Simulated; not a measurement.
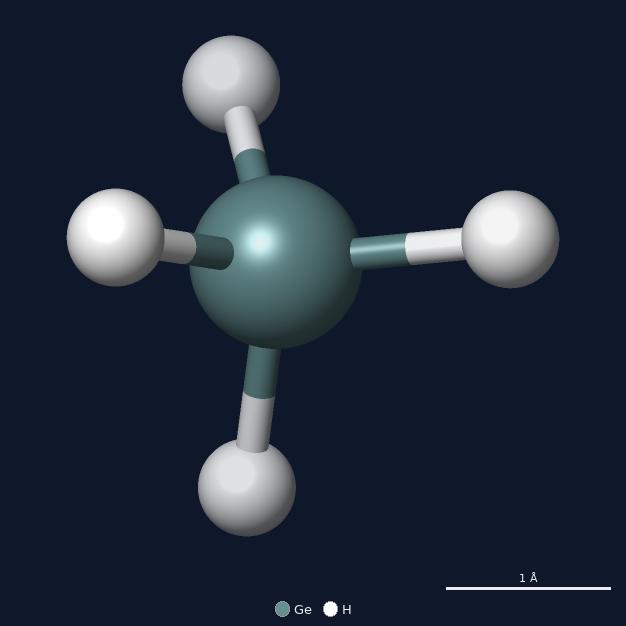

A ball-and-stick model of a molecule. Every bond is drawn as one stick, whatever its order.

The computed structure is the end point of a PBE0-D4/def2-TZVP optimisation.

Description:

It has 5 atoms: 1 germanium and 4 hydrogen (GeH₄). The point group is Td. Coordination: 1 Ge tetrahedral.

More results for the same structure follow; atom numbers are the same in all pictures, views and colours differ.

Electronic properties

Properties computed with RKS PBE0-D4/def2-TZVPP.

> Give the HOMO–LUMO gap at this level.

10.72 eV.

> Give the HOMO energy (Kohn–Sham orbital) at this level.

−9.65 eV.

Thermal motion

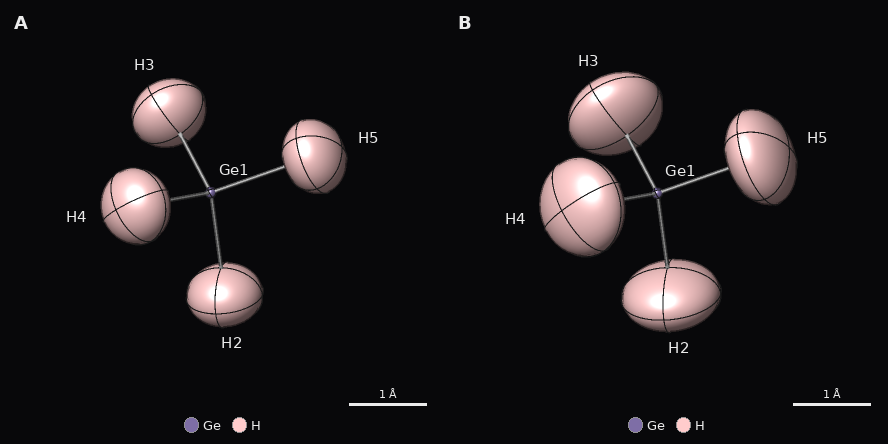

Displacement ellipsoids at the 50 % level, scaled by 3, from the internal vibrations of the free molecule (harmonic, no overall translation or rotation; no half-axis is drawn under 0.075 Å). Vibrations computed with RKS PBE0-D4/def2-TZVP. One panel is for 200 K, the other for 900 K.

> Which panel is for 900 K?

B.

> How much does the mean-square displacement of H5 grow, and why?

U_eq goes from 0.0105 to 0.0160 Å², a factor of 1.5. The lowest modes (from 821 cm⁻¹) begin to be excited.

Vibrations

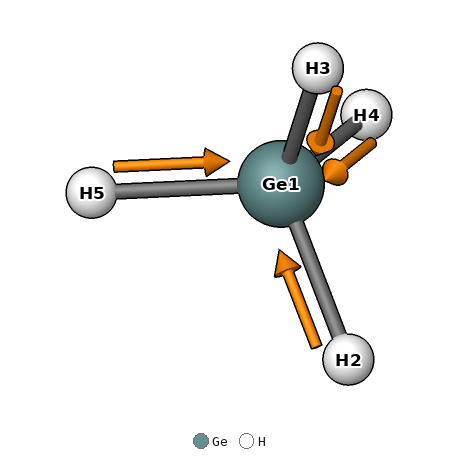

The arrows show one normal mode. Harmonic vibrations computed with RKS PBE0-D4/def2-TZVP at a stationary point of the same level.

> What kind of motion is it?

Mostly in-phase stretching of 4 Ge–H bonds.

> At what wavenumber does it lie?

2169 cm⁻¹; it is mode 6 of 9 counted from the lowest.

Wall time of the runs with 5 atoms in the input: PBE0-D4/def2-TZVPP, 0.45 s; PBE0-D4/def2-TZVP relaxation, 1.7 s; PBE0-D4/def2-TZVP vibrational analysis, 9.5 s. They ran on 5 threads of AMD EPYC 7R13. Launch command: `dft run in.yaml --threads 5 --pin off --events-out ev --progress --plain --max-ram 66560MiB --backend cpu`. This isn't a like-for-like benchmark. The hosts were shared, so the times are rough. The program was a development build.
